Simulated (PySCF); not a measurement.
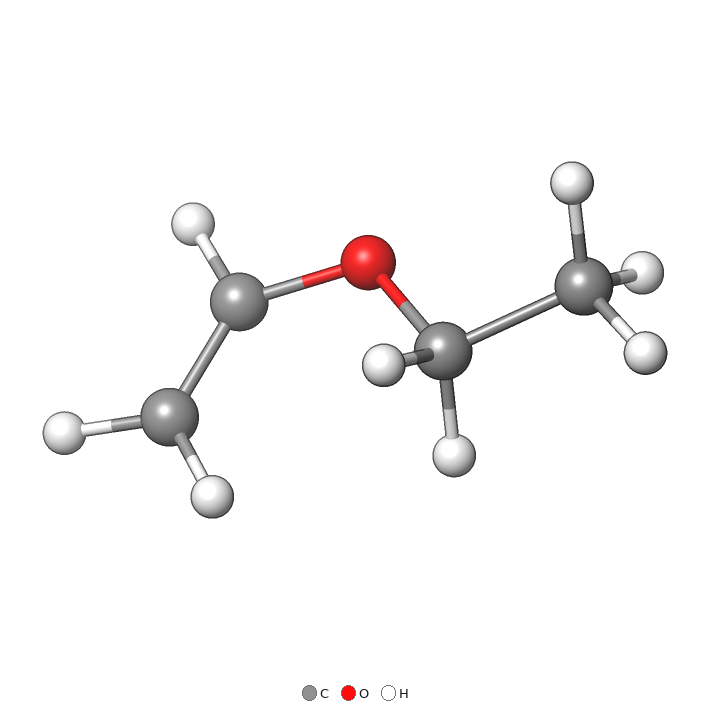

Rendered structure (ball-and-stick style). Every bond is drawn as one stick, whatever its order.

Computed geometry: PBE0-D3(BJ)/def2-SVP optimisation. No frequency run is at hand to confirm it as a minimum.

Description:

It has 13 atoms: 4 carbon, 8 hydrogen and 1 oxygen (C4H8O). SMILES: `C=COCC`. It has no ring. Among its groups: ether, alkene. This geometry has Cs symmetry. Coordination: 2 C trigonal planar; 1 O bent; 2 C tetrahedral.

Cost: the PBE0-D3(BJ)/def2-SVP geometry optimisation behind this (13 atoms in its input) needed 23 s of wall time on one thread (processor not recorded).
